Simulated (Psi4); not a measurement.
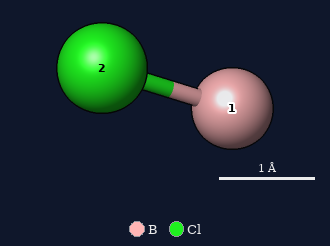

**Figure 1.** The input geometry (ball-and-stick view, seen at a tilt; atoms are numbered from 1 in the order of the input).

**BCl: excited-state calculation**

System: BCl, SMILES [B]Cl.
Method: TDA (B3LYP)/def2-TZVPD, RKS (Psi4 1.11).

The geometry comes from this level: GFN2-xTB.

### Input file (calc.in)
```python
memory 1600 mb

molecule molecule1 {
  0 1
  B      0.00000000     0.00000000     0.00000000
  Cl     0.00000000     0.00000000     2.98298938
  units bohr
  symmetry c1
}

set {
  basis def2-TZVPD
  puream true
  scf_type pk
  dft_radial_points 99
  dft_spherical_points 590
  save_jk true
}

from psi4.driver.procrouting.response.scf_response import tdscf_excitations
E, wfn = energy('b3lyp', return_wfn=True)
states = tdscf_excitations(wfn, states=5, tda=True)
```

Machine: 1 thread of Intel Xeon (Granite Rapids), 192 GiB of memory available, shared host.

Launched with:
```bash
psi4 calc.in calc.out -n 1
```

### The program's output
```
Psi4 1.11 release

   => Loading Basis Set <=

    Name: DEF2-TZVPD
    Role: ORBITAL
    Keyword: BASIS

         ---------------------------------------------------------
                                   SCF
                              RKS Reference
                        1 Threads,   1525 MiB Core
         ---------------------------------------------------------

  ==> Geometry <==

    Molecular point group: c1
    Full point group: C_inf_v

    Geometry (in Bohr), charge = 0, multiplicity = 1:

       Center              X                  Y                   Z               Mass
    ------------   -----------------  -----------------  -----------------  -----------------
         B            0.000000000000     0.000000000000    -2.268723250851    11.009305360000
         CL           0.000000000000     0.000000000000     0.714266129149    34.968852682000

  Running in c1 symmetry.

  Rotational constants: A = ************  B =      0.80798  C =      0.80798 [cm^-1]
  Rotational constants: A = ************  B =  24222.65742  C =  24222.65742 [MHz]
  Nuclear repulsion =   28.494905335532909

  Charge       = 0
  Multiplicity = 1
  Electrons    = 22
  Nalpha       = 11
  Nbeta        = 11

  ==> Algorithm <==

  SCF Algorithm Type is PK.
  DIIS enabled.
  MOM disabled.
  Fractional occupation disabled.
  Guess Type is SAD.
  Energy threshold   = 1.00e-06
  Density threshold  = 1.00e-06
  Integral threshold = 1.00e-12

  ==> Primary Basis <==

  Basis Set: DEF2-TZVPD
    Blend: DEF2-TZVPD
    Number of shells: 29
    Number of basis functions: 83
    Number of Cartesian functions: 95
    Spherical Harmonics?: true
    Max angular momentum: 3

  ==> DFT Potential <==

   => LibXC <=

    Version 7.1.2

   => Composite Functional: B3LYP <=

    B3LYP Hyb-GGA Exchange-Correlation Functional

    Deriv               =              1
    GGA                 =           TRUE
    Meta                =          FALSE

    Exchange Hybrid     =           TRUE
    MP2 Hybrid          =          FALSE

   => Exchange Functionals <=

    0.0800   Slater exchange
    0.7200         Becke 88

   => Exact (HF) Exchange <=

    0.2000               HF

   => Correlation Functionals <=

    0.1900   Vosko, Wilk & Nusair (VWN5_RPA)
    0.8100   Lee, Yang & Parr

   => LibXC Density Thresholds  <==

    XC_HYB_GGA_XC_B3LYP:  1.00E-15

   => Molecular Quadrature <=

    Radial Scheme          =       TREUTLER
    Pruning Scheme         =           NONE
    Nuclear Scheme         =       TREUTLER

    Blocking Scheme        =         OCTREE
    BS radius alpha        =              1
    Pruning alpha          =              1
    Radial Points          =             99
    Spherical Points       =            590
    Total Points           =         113908
    Total Blocks           =            979
    Max Points             =            256
    Max Functions          =             83
    Weights Tolerance      =       1.00E-15

  ==> Integral Setup <==

  Using in-core PK algorithm.
   Calculation information:
      Number of atoms:                   2
      Number of AO shells:              29
      Number of primitives:             52
      Number of atomic orbitals:        95
      Number of basis functions:        83

      Integral cutoff                 1.00e-12
      Number of threads:                 1

  Performing in-core PK
  Using 12155682 doubles for integral storage.
  We computed 93514 shell quartets total.
  Whereas there are 94830 unique shell quartets.

  ==> DiskJK: Disk-Based J/K Matrices <==

    J tasked:                  Yes
    K tasked:                  Yes
    wK tasked:                  No
    Memory [MiB]:              899
    Schwarz Cutoff:          1E-12

  Cached 100.0% of DFT collocation blocks in 0.239 [GiB].

  Minimum eigenvalue in the overlap matrix is 3.3558263756E-04.
  Reciprocal condition number of the overlap matrix is 6.2900439871E-05.
    Using symmetric orthogonalization.

  ==> Pre-Iterations <==

  SCF Guess: Superposition of Atomic Densities via on-the-fly atomic UHF (no occupation information).

   -------------------------
    Irrep   Nso     Nmo
   -------------------------
     A         83      83
   -------------------------
    Total      83      83
   -------------------------

  ==> Iterations <==

                        Total Energy        Delta E     RMS |[F,P]|

   @RKS iter SAD:  -484.84919878585799   -4.84849e+02   0.00000e+00
   @RKS iter   1:  -484.93446404727098   -8.52653e-02   4.66157e-03 ADIIS/DIIS
   @RKS iter   2:  -484.90192605902524    3.25380e-02   4.90017e-03 ADIIS/DIIS
   @RKS iter   3:  -485.00714998879960   -1.05224e-01   1.17153e-03 ADIIS/DIIS
   @RKS iter   4:  -485.01103224584017   -3.88226e-03   2.00694e-04 ADIIS/DIIS
   @RKS iter   5:  -485.01115113249648   -1.18887e-04   5.01954e-05 DIIS
   @RKS iter   6:  -485.01116052845032   -9.39595e-06   4.31311e-06 DIIS
   @RKS iter   7:  -485.01116062098629   -9.25360e-08   6.06374e-07 DIIS
  Energy and wave function converged.

  ==> Post-Iterations <==

   Electrons on quadrature grid:
      Ntotal   =   22.0000000502 ; deviation = 5.022e-08

    Orbital Energies [Eh]
    ---------------------

    Doubly Occupied:

       1A   -101.587762     2A     -9.525910     3A     -7.282365
       4A     -7.280531     5A     -7.280531     6A     -6.831153
       7A     -0.928069     8A     -0.537537     9A     -0.421370
      10A     -0.421370    11A     -0.249569

    Virtual:

      12A     -0.067143    13A     -0.067143    14A     -0.000437
      15A      0.028878    16A      0.033016    17A      0.033016
      18A      0.081904    19A      0.100183    20A      0.100183
      21A      0.123793    22A      0.151176    23A      0.151176
      24A      0.174587    25A      0.201392    26A      0.201392
      27A      0.207449    28A      0.207449    29A      0.228248
      30A      0.243067    31A      0.243067    32A      0.265943
      33A      0.371534    34A      0.475518    35A      0.475518
      36A      0.493507    37A      0.493507    38A      0.547913
      39A      0.585939    40A      0.585939    41A      0.605213
      42A      0.605213    43A      0.652855    44A      0.752618
      45A      0.752618    46A      0.875584    47A      0.922428
      48A      0.971435    49A      0.971435    50A      1.133162
      51A      1.213528    52A      1.606467    53A      1.606467
      54A      1.666891    55A      1.666891    56A      1.726169
      57A      1.726169    58A      1.850011    59A      1.850011
      60A      1.869662    61A      1.888807    62A      1.888807
      63A      1.892361    64A      1.892361    65A      2.045265
      66A      2.045265    67A      2.060395    68A      2.141309
      69A      2.141309    70A      2.316824    71A      2.316824
      72A      2.387420    73A      2.387420    74A      2.443152
      75A      2.758843    76A      3.042041    77A      3.042041
      78A      3.360940    79A     10.772430    80A     10.772430
      81A     11.163923    82A     13.781153    83A     25.455301

    Final Occupation by Irrep:
              A
    DOCC [    11 ]
    NA   [    11 ]
    NB   [    11 ]

  @RKS Final Energy:  -485.01116062098629

   => Energetics <=

    Nuclear Repulsion Energy =             28.4949053355329092
    One-Electron Energy =                -723.8101190989895031
    Two-Electron Energy =                 236.3017580873706720
    DFT Exchange-Correlation Energy =     -25.9977049449004376
    Empirical Dispersion Energy =           0.0000000000000000
    VV10 Nonlocal Energy =                  0.0000000000000000
    Total Energy =                       -485.0111606209862884

Computation Completed

Properties will be evaluated at   0.000000,   0.000000,   0.000000 [a0]

Properties computed using the SCF density matrix

 Multipole Moments:

 ------------------------------------------------------------------------------------
     Multipole            Electronic (a.u.)      Nuclear  (a.u.)        Total (a.u.)
 ------------------------------------------------------------------------------------

 L = 1.  Multiply by 2.5417464519 to convert [e a0] to [Debye]
 Dipole X            :         -0.0000000            0.0000000           -0.0000000
 Dipole Y            :         -0.0000000            0.0000000           -0.0000000
 Dipole Z            :          0.1917997            0.7989079            0.9907077
 Magnitude           :                                                    0.9907077

 ------------------------------------------------------------------------------------

	total time  =          2 seconds =       0.03 minutes

******************************************************************************************
**********                               WARNING                                **********
**********       The names of excited state variables changed between 1.5       **********
**********     and 1.6. For a quick solution, remove the symmetry specifier     **********
**********   from the variable name. For full details, see 'Notes on Psivars'   **********
**********                        in the documentation.                         **********
******************************************************************************************

         ---------------------------------------------------------
                         TDSCF excitation energies
         ---------------------------------------------------------

  ==> Options <==

     Residual threshold  : 1.0000e-04
     Initial guess       : denominators
     Reference           : RHF
     Solver type         : TDA (Davidson)

  ==> Requested Excitations <==

      5 singlet states with A symmetry

  ==> Seeking the lowest 5 singlet states with A symmetry

                         Generalized Davidson Solver

  ==> Options <==

    Max number of iterations        = 60
    Eigenvector tolerance           = 1.0000e-04
    Max number of expansion vectors = 1000

  => Iterations <=
                           Max[D[value]]     Max[|R|]   # vectors
  DavidsonSolver iter   1:   2.53355e-01  9.25431e-02     20
  DavidsonSolver iter   2:   9.57374e-03  2.01980e-02     25
  DavidsonSolver iter   3:   3.66915e-04  2.82672e-03     30
  DavidsonSolver iter   4:   5.95782e-06  2.86902e-04     35
  DavidsonSolver iter   5:   3.10981e-08  7.41548e-05     37      Converged

******************************************************************************************
**********                               WARNING                                **********
**********  Length-gauge rotatory strengths are **NOT** gauge-origin invariant  **********
******************************************************************************************

                                    Excitation Energy         Total Energy        Oscillator Strength             Rotatory Strength
     #   Sym: GS->ES (Trans)        au              eV              au          au (length)    au (velocity)    au (length)    au (velocity)
    ---- -------------------- --------------- --------------- --------------- --------------- --------------- --------------- ---------------
     1        A->A (1 A)       0.16458         4.47847        -484.84658       0.0931          0.0000         -0.0000          0.0000
     2        A->A (1 A)       0.16458         4.47847        -484.84658       0.0931          0.0000          0.0000         -0.0000
     3        A->A (1 A)       0.22821         6.20989        -484.78295       0.0385          0.0183         -0.0000         -0.0000
     4        A->A (1 A)       0.24881         6.77035        -484.76235       0.1099          0.1040          0.0000          0.0000
     5        A->A (1 A)       0.25261         6.87374        -484.75856       0.0770          0.0548          0.0000         -0.0000

Contributing excitations
Only contributions with abs(coeff) > 1.00e-01 will be printed:

Excited State    1 (1 A):   0.16458 au   276.85 nm f = 0.0931
  Sums of squares: Xssq =  1.000000e+00
     11a  ->  12a    -0.988592 (97.731%)

Excited State    2 (1 A):   0.16458 au   276.85 nm f = 0.0931
  Sums of squares: Xssq =  1.000000e+00
     11a  ->  13a     0.988593 (97.732%)

Excited State    3 (1 A):   0.22821 au   199.66 nm f = 0.0385
  Sums of squares: Xssq =  1.000000e+00
     11a  ->  14a    -0.991347 (98.277%)

Excited State    4 (1 A):   0.24881 au   183.13 nm f = 0.1099
  Sums of squares: Xssq =  1.000000e+00
     11a  ->  15a     0.991890 (98.384%)

Excited State    5 (1 A):   0.25261 au   180.37 nm f = 0.0770
  Sums of squares: Xssq =  1.000000e+00
     11a  ->  16a     0.995953 (99.192%)

******************************************************************************************
**********                               WARNING                                **********
**********       The names of excited state variables changed between 1.5       **********
**********     and 1.6. For a quick solution, remove the symmetry specifier     **********
**********   from the variable name. For full details, see 'Notes on Psivars'   **********
**********                        in the documentation.                         **********
******************************************************************************************

    Psi4 run time: 0:00:09.23
```

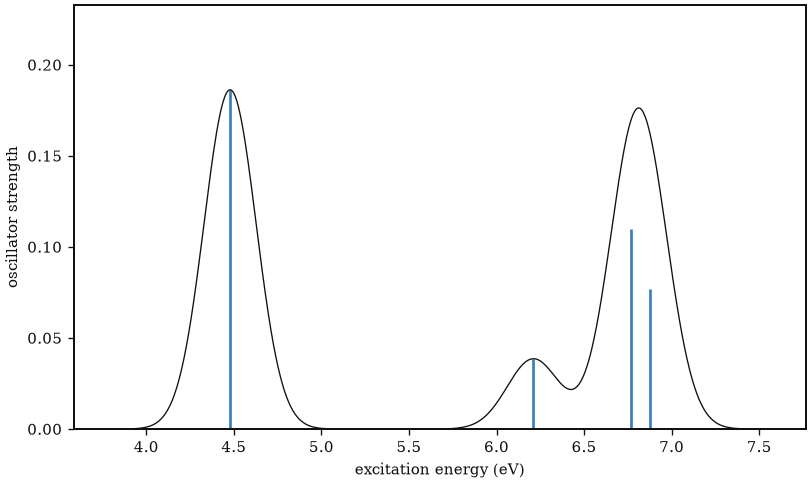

**Figure 2.** Computed excitations as sticks (degenerate states added up, dark ones marked on the axis), with a Gaussian envelope of 0.35 eV full width at half maximum, scaled to the tallest. Of the 5 states the lowest lies at 4.48 eV (f = 0.093); the strongest line is at 4.48 eV, or 277 nm (f = 0.186, summed over 2 states that lie within 0.004 eV).

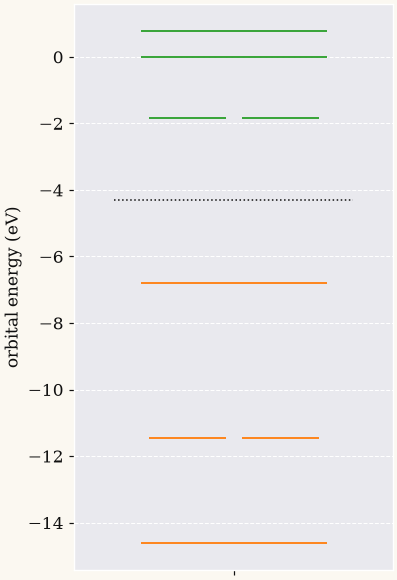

**Figure 3.** Orbital energies near the frontier; the dotted line parts filled from empty levels, and levels within 0.02 eV of each other stand side by side. Highest filled −6.79 eV, lowest empty −1.83 eV, 4.96 eV apart.

### Results in brief

```csv
quantity,value
outcome,converged
total energy,−485.011161 hartree
basis functions,83
HOMO,−6.79 eV
LUMO,−1.83 eV
dipole moment,2.52 D
lowest excitation,4.48 eV
wall time,10 s
peak memory,0.56 GiB
```
